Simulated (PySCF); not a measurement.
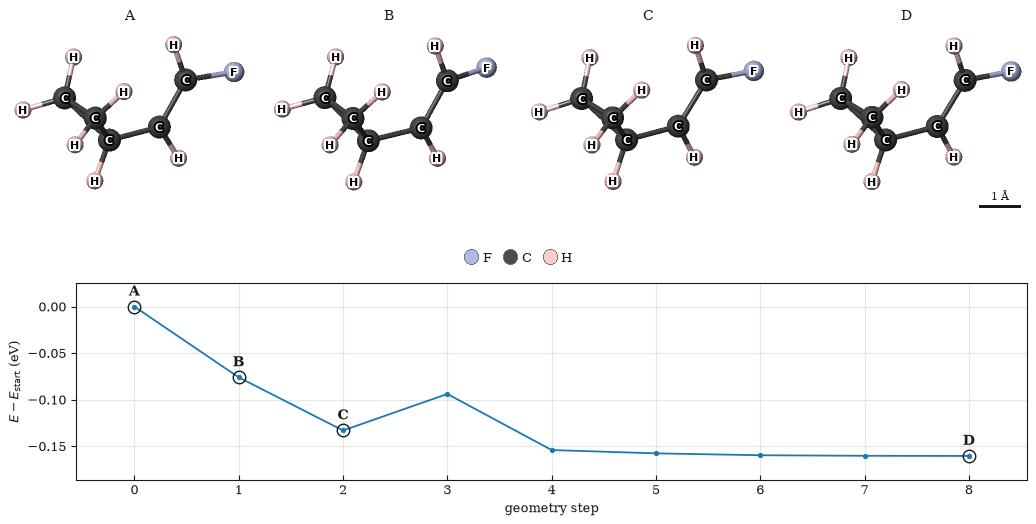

Frames of a relaxation of C5H7F, marked on the history of the run. The picture is a ball-and-stick view, seen from a free direction.

The start comes from GFN2-xTB. Its atoms were then displaced at random by about 0.01 Å.

The calculation used PySCF 2.14.0, density-fitted response routines, PBE0-D3(BJ)/def2-SVP geometry optimisation, gas phase. 

> Describe the path.

After 8 geometry steps the energy has fallen by 0.160 eV. An H atom moves most after the best rigid fit: 0.13 Å. Largest moves by element: H 0.13 Å, C 0.06 Å, F 0.02 Å. Among the contacts that change: C–C 1.419 → 1.483 Å, C–F 1.371 → 1.334 Å, C–C 1.537 → 1.508 Å, C–H 1.069 → 1.093 Å. Among the angles between lasting bonds that change: C–C–H 115.4° → 113.1°, C–C–H 113.3° → 115.3°. Cost: 47 s on 1 thread of Arm Neoverse V1 (shared host). From step 0 to 1: the F atom moves most (0.26 Å), energy −0.076 eV. From step 1 to 2: the F atom moves most (0.28 Å), energy −0.057 eV. From step 2 to 8: C and H atoms move most (0.05 Å), energy −0.027 eV.
